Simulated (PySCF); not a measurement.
**One shape, several levels: CH4S (methanethiol)**

Wanted: a comparison of 6 runs (B2PLYP/cc-pVTZ, BHLYP/cc-pVTZ, PBE/cc-pVTZ, PBE0/cc-pVTZ, SVWN5/cc-pVTZ, r2SCAN/cc-pVTZ) of CH4S (methanethiol). The job is set up through a Python script.

The calculation is run with PySCF 2.14.0.

### 1 The structure to begin with

CH4S: 6 atoms, total charge 0, spin state singlet. SMILES: `CS`. The coordinates come from a GFN2-xTB relaxation.

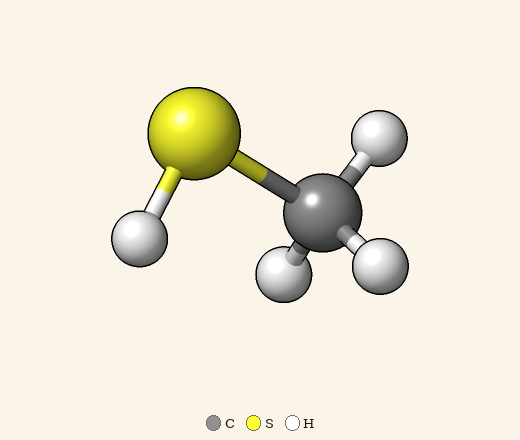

Viewed from a chosen angle; carbon grey, sulfur yellow, hydrogen white.

### 2 A single-point energy at B2PLYP/cc-pVTZ (run 1)

Contents of job.py:

```python
from pyscf import gto, dft, mp

molecule = gto.M(
    atom='''
C       -0.147600      -0.292240      -0.383640
S        0.566370       0.045410       1.257020
H       -1.177690       0.050770      -0.412920
H       -0.111630      -1.368700      -0.517730
H        0.446400       0.196670      -1.149940
H        0.424140       1.368100       1.207200
''',
    spin=0,
    max_memory=1860,
    basis='cc-pvtz',
    verbose=3,
)

calc0 = dft.RKS(molecule)
calc0.xc = '0.53*HF + 0.47*B88, 0.73*LYP'
calc0.conv_tol = 1e-10
calc0.grids.level = 5
calc0.kernel()
if not calc0.converged:
    calc0 = calc0.newton().run(calc0.mo_coeff, calc0.mo_occ)

pt = mp.MP2(calc0, frozen=6).run()
etot = calc0.e_tot + 0.27 * pt.e_corr
print('PT2 part  %.8f' % (0.27 * pt.e_corr))
print('Final energy', etot)
```

On the command line:

```console
OMP_NUM_THREADS=1 python job.py
```

The log of the run:

```text
converged SCF energy = -438.443825640319
E(RMP2) = -438.885430716813  E_corr = -0.441605076493765
E(SCS-RMP2) = -438.890283864174  E_corr = -0.446458223854889
PT2 part  -0.11923337
Final energy -438.5630590109723
```

It took 16 s on 1 thread of Arm Neoverse V2, shared host; peak memory 0.64 GiB.

### 3 The energy at BHLYP/cc-pVTZ (run 2)

Contents of input.py:

```python
# CS
from pyscf import gto, dft

system = gto.M(
    atom='''
C     -0.147600    -0.292240    -0.383640
S      0.566370     0.045410     1.257020
H     -1.177690     0.050770    -0.412920
H     -0.111630    -1.368700    -0.517730
H      0.446400     0.196670    -1.149940
H      0.424140     1.368100     1.207200
''',
    spin=0,
    basis='cc-pvtz',
    charge=0,
    verbose=3,
    max_memory=1860,
)

mf = dft.RKS(system)
mf.xc = 'bhandhlyp'
mf.conv_tol = 1e-10
mf.grids.level = 5
mf.kernel()
if not mf.converged:
    mf = mf.newton().run(mf.mo_coeff, mf.mo_occ)

e_final = mf.e_tot
print('E(%s) = %.9f' % ('BHLYP', e_final))
```

On the command line:

```console
OMP_NUM_THREADS=1 python input.py
```

The log of the run:

```text
converged SCF energy = -438.70243271261
E(BHLYP) = -438.702432713
```

Run time: 15 s. Hardware: 1 thread of Arm Neoverse V2, shared host; peak memory 0.64 GiB.

Runs 3 to 5 aren't shown in full; the table further down has their settings and results.

### 4 The energy at r2SCAN/cc-pVTZ (run 6)

Contents of input.py:

```python
# CS
from pyscf import gto, dft

mol = gto.M(
    atom='''
C       -0.147600      -0.292240      -0.383640
S        0.566370       0.045410       1.257020
H       -1.177690       0.050770      -0.412920
H       -0.111630      -1.368700      -0.517730
H        0.446400       0.196670      -1.149940
H        0.424140       1.368100       1.207200
''',
    max_memory=1860,
    spin=0,
    verbose=4,
    basis='cc-pvtz',
)

mf = dft.RKS(mol, xc='r2scan')
mf.conv_tol = 1e-10
mf.grids.level = 5
mf.kernel()
if not mf.converged:
    mf = mf.newton().run(mf.mo_coeff, mf.mo_occ)

e_final = mf.e_tot
print(f'total energy: {e_final:.8f} hartree')
```

On the command line:

```console
OMP_NUM_THREADS=1 python input.py
```

The log of the run:

```text
PySCF version 2.14.0

[... 77 lines left out ...]
converged SCF energy = -438.675647506575
total energy: -438.67564751 hartree
```

It took 80 s on 1 thread of Arm Neoverse V2, shared host; peak memory 0.69 GiB.

### 5 All runs side by side

```tsv
run	level	frozen core orbitals	energy (Eh)	dipole moment (D)	HOMO energy (eV)	LUMO energy (eV)	wall time
1	B2PLYP/cc-pVTZ	6	-438.563059	1.61	-7.84	1.57	16 s
2	BHLYP/cc-pVTZ	–	-438.702433	1.60	-7.90	1.30	15 s
3	PBE/cc-pVTZ	–	-438.497540	1.56	-5.51	-0.37	15 s
4	PBE0/cc-pVTZ	–	-438.540584	1.61	-6.77	0.53	20 s
5	SVWN5/cc-pVTZ	–	-436.965294	1.61	-5.60	-0.50	11 s
6	r2SCAN/cc-pVTZ	–	-438.675648	1.64	-5.76	0.06	80 s
```

### 6 Summary of results

```
            quantity          value
 run 6: total energy  -438.67565 Eh
run 6: dipole moment         1.64 D
  run 6: HOMO energy       -5.76 eV
  run 6: LUMO energy        0.06 eV
run 6: HOMO–LUMO gap        5.83 eV
```

**Reading.** The dipole moment (its size) runs from 1.56 D (PBE/cc-pVTZ) to 1.64 D (r2SCAN/cc-pVTZ). The HOMO–LUMO gap runs from 5.10 eV (SVWN5/cc-pVTZ) to 9.41 eV (B2PLYP/cc-pVTZ). A double hybrid's value is that of its SCF part. Totals of different functionals can't be ranked against each other. All runs together took 2.6 min, the longest 80 s.
